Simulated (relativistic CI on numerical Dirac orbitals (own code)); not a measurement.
Run report: Ni⁴⁺, relativistic CI calculation

Ni⁴⁺. Computed at this level: Dirac-Coulomb-Breit CI, KLI orbitals optimised for each configuration, model QED (radiative potential, 1s self-energy scaled to tabulated hydrogen-like ionisation energies), valence Slater integrals scaled by 0.7, one configuration in a parametric crystal field (relativistic CI on numerical Dirac orbitals, in-house).

### Input file
```
atom Ni  Z=28  charge=4  electrons=24
nucleus A=58  rms_radius_fm=3.7757
hamiltonian dirac-coulomb  breit=on  qed=on  c_scale=1
orbitals kli  potential=per-configuration
slater_scale 0.7
correlation none
mixing on
configurations
  [Ar] 3d6
end
crystal_field Oh 10Dq=13000
```

The program writes its results to a structured record and prints no log; tables and figures of this report are taken from that record.

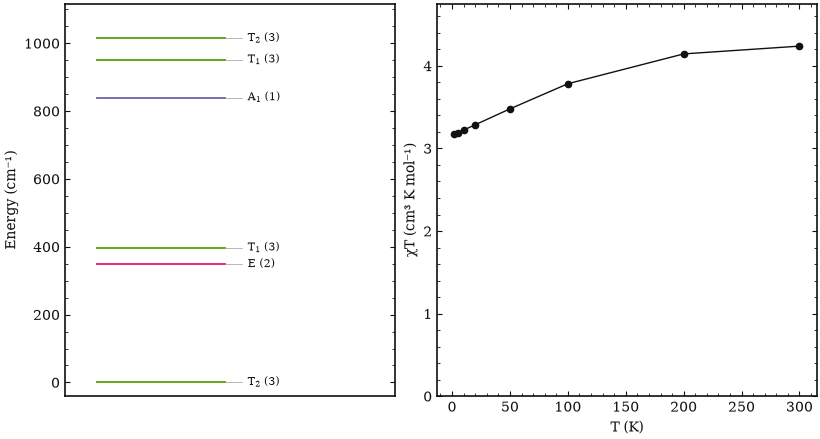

Figure 1. Ni⁴⁺ (3d⁶) in a field of Oh symmetry with 10Dq = 13,000 cm⁻¹. Labels give the double-group representation and, in brackets, the degeneracy; the lowest 6 of 91 levels are drawn. One open-shell configuration in a parametric field without covalency; powder susceptibility by Van Vleck's formula. The ground level is T₂, a triplet, with total spin S = 2.00 (from expectation values). The next level lies at 348 cm⁻¹ (E). The field lowers the ground state by 4,980 cm⁻¹ against the free ion. χT is 3.17 cm³ K mol⁻¹ at 2 K, 3.48 at 50 K and 4.24 at 300 K, an effective moment of 5.82 μB at room temperature.

### Key numbers

- outcome: converged
- levels computed: 91
- hardware: 1 CPU thread, shared host
